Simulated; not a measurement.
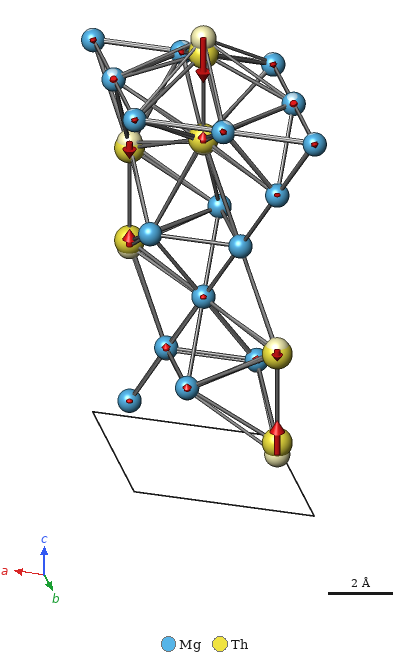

This is a relaxation of a slab of composition ThMg2 (cut from the Fd-3m phase). The starting structure is drawn faded, the final one solid; red arrows show the displacements, 3 times their true length.

Style: ball-and-stick. Shown: the cell of the calculation, outlined in the plane, without the vacuum (origin shifted), from a free direction.

The slab is the (1 1 1) face of ThMg2.

Computed with DFT PBEsol, scalar-relativistic, plane waves, PAW. Set-up: plane-wave cutoff 420 eV; k-point mesh 6 × 6 × 1; occupations gaussian; smearing width 0.1 eV; no spin polarisation; dipole correction; atoms relaxed in a fixed cell; force threshold 0.02 eV/Å; at most 60 steps.

Which element moves most?

Answer. Thorium: up to 0.53 Å, against 0.08 Å for magnesium.

What did the optimiser do to the structure, and how much energy did it gain?

Answer. Over 5 accepted moves (6 points after the start) the energy falls by 0.746 eV per cell of the calculation. Largest force component: 1.6 eV/Å at the start, 0.013 eV/Å at the end. 1 step only repeated the SCF at the same geometry. The largest move relative to the structure's centre is that of a Th atom, 0.53 Å along the normal (−c). By element the largest moves are Th 0.53 Å, Mg 0.08 Å. The cell stays as it was. Some distances before and after: Th–Th 3.663 → 3.005 Å, Th–Th 3.663 → 3.127 Å, Th–Th 3.663 → 3.258 Å, Mg–Th 3.507 → 3.286 Å. Bond angles that change, for instance: Th–Mg–Mg 115.2° → 109.0°, Th–Mg–Mg 64.8° → 60.2°, Th–Mg–Th 117.0° → 113.0°.

Timing: the PBEsol relaxation behind this (18 atoms in its input) took 6.2 min (wall time) on 4 threads of Arm Neoverse N1, with a peak memory of 2.4 GiB. Command: `dft run input.yaml --threads 4 --pin off --max-ram 7168MiB --backend cpu --events-out ev --progress --plain --runs-dir out`. The host was shared with other jobs. The program was a development build.
